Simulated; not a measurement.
# Geometry relaxation, with input and output: GeH₄ClOF (part 2 of 2)

The same run, continued: GeH₄ClOF; RKS PBE/def2-SVP. The input holds or restrains some coordinates. It belongs to a series of runs on one base structure; here: pulled along the bonds that form and break, towards end A.

Geometry of the input (Å):
```
Ge 0.0000  0.0000  0.0000
F  0.0000  0.0000  2.0300
H  1.4616  0.0000  -0.5162
H  -0.7300  1.2648  -0.5162
O  -0.8337  -1.4443  -0.5894
H  -1.2883  -1.9100  0.1830
Cl 0.9377  -2.1999  0.7946
H  0.4704  -1.1036  1.9150
```

**Trajectory as extended XYZ, continued**
```
8
Properties=species:S:1:pos:R:3:forces:R:3 step=4 energy=-73837.50354
Ge   -0.1018    0.2534    0.0119    1.1749  -3.3556  -1.7489
F    -0.1455    0.3233    1.7466   -0.0194  -0.0640   1.0494
H     1.4030    0.0350   -0.4791   -0.6423   0.4485   0.4019
H    -0.8143    1.3905   -0.5477   -0.9897   1.5084  -0.5010
O    -0.8745   -1.3447   -0.5640   -0.1673   1.4859   0.4746
H    -1.2652   -1.8814    0.1613    0.2631   0.3105  -0.2090
Cl    1.1339   -2.5932    1.1101   -0.0005   0.4243   1.0317
H     0.6822   -1.5759    1.8617    0.3813  -0.7581  -0.4987
8
Properties=species:S:1:pos:R:3:forces:R:3 step=5 energy=-73837.89388
Ge   -0.0898    0.2076   -0.0729   -0.5004  -0.6828  -1.9108
F    -0.1202    0.2430    1.6488   -0.0172  -0.1341   1.6179
H     1.3886    0.1221   -0.4857    0.1326   0.0163  -0.0459
H    -0.8582    1.4562   -0.5538   -0.0147   0.0916  -0.0049
O    -1.0153   -1.2545   -0.6344    0.0119   0.4433   0.6099
H    -1.2622   -1.8349    0.1264    0.3344   0.2968  -0.4341
Cl    1.2131   -2.6653    1.2568   -0.2131   0.4630   0.6242
H     0.7616   -1.6672    2.0156    0.2665  -0.4941  -0.4563
8
Properties=species:S:1:pos:R:3:forces:R:3 step=6 energy=-73837.94725
Ge   -0.0940    0.2094   -0.0811   -0.4503  -0.2694  -1.8370
F    -0.1026    0.2462    1.6432    0.0606  -0.1498   1.5785
H     1.3804    0.1524   -0.5204    0.1312  -0.0034  -0.0054
H    -0.8863    1.4553   -0.5422    0.0390   0.0314  -0.0119
O    -1.0296   -1.2348   -0.6197   -0.0106   0.5652   0.1773
H    -1.1187   -1.8595    0.1258    0.1920  -0.1420  -0.0718
Cl    1.0967   -2.7062    1.2674   -0.1408   0.5474   0.6732
H     0.7718   -1.6559    2.0277    0.1789  -0.5794  -0.5028
8
Properties=species:S:1:pos:R:3:forces:R:3 step=7 energy=-73837.92102 accepted=F
Ge   -0.1113    0.2082   -0.0958   -0.3264   0.4062  -1.6843
F    -0.0842    0.2301    1.6334    0.1499  -0.1538   1.5121
H     1.3622    0.1594   -0.5578    0.0840  -0.0534   0.0375
H    -0.8965    1.4770   -0.5273    0.1092  -0.0532   0.0046
O    -1.1087   -1.1722   -0.6185    0.2865  -1.7229   1.8825
H    -0.9365   -1.9252    0.0904   -0.2728   1.6026  -1.8464
Cl    0.9879   -2.7309    1.2969   -0.0988   0.8568   0.8697
H     0.8048   -1.6394    2.0794    0.0684  -0.8823  -0.7758
8
Properties=species:S:1:pos:R:3:forces:R:3 step=8 energy=-73838.00369
Ge   -0.1101    0.2030   -0.0873   -0.2342   0.1055  -1.6763
F    -0.0940    0.2329    1.6419    0.0729  -0.1523   1.4772
H     1.3684    0.1303   -0.5314    0.0505  -0.0297   0.0165
H    -0.8729    1.4732   -0.5371    0.0405  -0.0148  -0.0071
O    -1.0981   -1.1929   -0.6143   -0.0424  -0.2518   0.7411
H    -1.0364   -1.8930    0.0899    0.1239   0.3515  -0.6642
Cl    1.0943   -2.6966    1.2851   -0.1926   0.5828   0.6662
H     0.7665   -1.6497    2.0540    0.1814  -0.5913  -0.5533
8
Properties=species:S:1:pos:R:3:forces:R:3 step=9 energy=-73838.04585
Ge   -0.1206    0.2095   -0.0848   -0.2067   0.0617  -1.6489
F    -0.0764    0.2338    1.6431    0.1041  -0.0912   1.5149
H     1.3544    0.1203   -0.5437    0.0293  -0.0249   0.0184
H    -0.8750    1.4835   -0.5351    0.0251  -0.0294   0.0048
O    -1.1348   -1.1713   -0.5886   -0.0252  -0.1781   0.4641
H    -0.9702   -1.9306    0.0251    0.0955   0.2949  -0.4276
Cl    1.0488   -2.6975    1.3017   -0.1136   0.5510   0.6535
H     0.7915   -1.6408    2.0831    0.0915  -0.5839  -0.5791
8
Properties=species:S:1:pos:R:3:forces:R:3 step=10 energy=-73838.09243
Ge   -0.1291    0.2032   -0.0702   -0.1798   0.2061  -1.6200
F    -0.0470    0.2820    1.6549    0.1601  -0.1229   1.5358
H     1.3420    0.0879   -0.5464   -0.0311  -0.0595   0.0124
H    -0.8760    1.4765   -0.5245    0.0125  -0.0119  -0.0194
O    -1.1973   -1.1469   -0.5232    0.0646  -0.1590   0.2112
H    -0.8783   -1.9701   -0.0867    0.0124   0.1515  -0.1705
Cl    1.0307   -2.7030    1.3245   -0.1124   0.5683   0.5843
H     0.7728   -1.6225    2.0723    0.0737  -0.5726  -0.5340
8
Properties=species:S:1:pos:R:3:forces:R:3 step=11 energy=-73838.10565
Ge   -0.1407    0.2218   -0.0576   -0.1651  -0.0566  -1.5499
F    -0.0250    0.3097    1.6664    0.1572  -0.0419   1.4974
H     1.3108    0.0054   -0.5489    0.0128   0.0938  -0.0191
H    -0.8806    1.4960   -0.5258    0.0453  -0.0582   0.0254
O    -1.2155   -1.1381   -0.4582   -0.0581  -0.0398   0.0148
H    -0.8084   -1.9830   -0.1675    0.0211   0.1233  -0.0126
Cl    1.0593   -2.6786    1.3185   -0.1657   0.5346   0.5996
H     0.7177   -1.6262    2.0740    0.1526  -0.5551  -0.5557
8
Properties=species:S:1:pos:R:3:forces:R:3 step=12 energy=-73838.10962
Ge   -0.1310    0.2176   -0.0607   -0.2519   0.0850  -1.5854
F     0.0157    0.3264    1.6590    0.1771  -0.0918   1.5239
H     1.3142    0.0551   -0.5854    0.0305   0.0068  -0.0146
H    -0.8987    1.4760   -0.5143    0.0108   0.0086  -0.0024
O    -1.2051   -1.1499   -0.4393    0.0253   0.0226   0.0314
H    -0.7680   -1.9783   -0.1493   -0.0061  -0.0258  -0.0117
Cl    1.0328   -2.6940    1.3231   -0.1853   0.5246   0.5841
H     0.6580   -1.6458    2.0676    0.1996  -0.5300  -0.5253
```

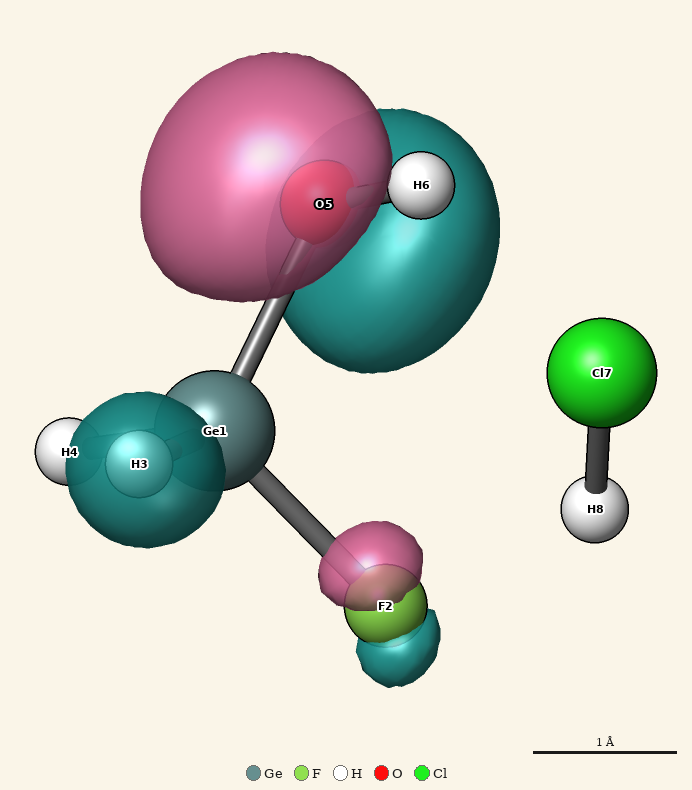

Figure 1. The HOMO at ±0.15 Å⁻³ᐟ² (teal and pink are the two phases), seen at a tilt. Its energy is −7.19 eV.

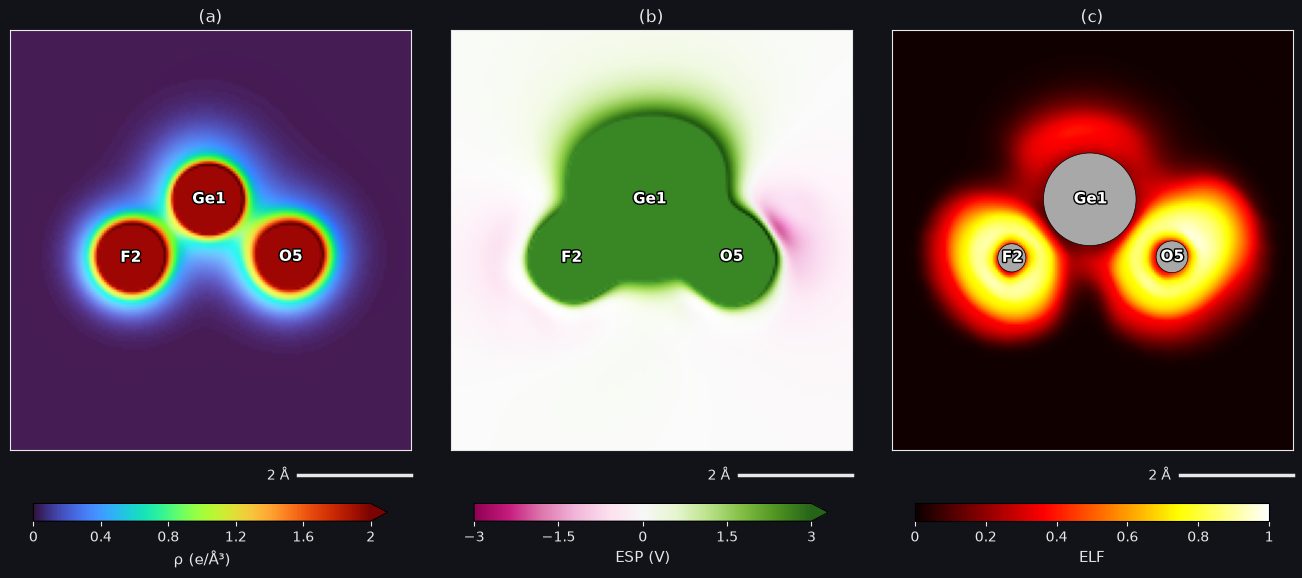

Figure 2. (a) electron density; (b) electrostatic potential; (c) electron localisation function on the plane of atoms F2, Ge1 and O5. Grey discs, where drawn, cover atomic cores.

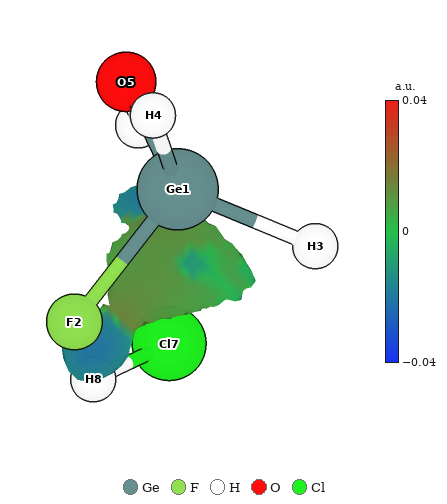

Figure 3. Non-covalent interaction (NCI) plot: the surface where the reduced density gradient is 0.5, for densities under 0.05 a.u., coloured by sign(λ₂)ρ; seen at an oblique angle.

**Key numbers**

```tsv
quantity	value
outcome	converged under the restraints of the input
total energy	−73838.1097 eV
mean-field energy	−73838.1097 eV
largest force (length of the vector) at the end, held atoms and coordinates included	1.608 eV/Å
wall time	22 s (CPU time 43 s)
peak memory	0.15 GiB
```

Hardware: 2 threads of Arm Neoverse V2. The host was shared, and the program was a development build.
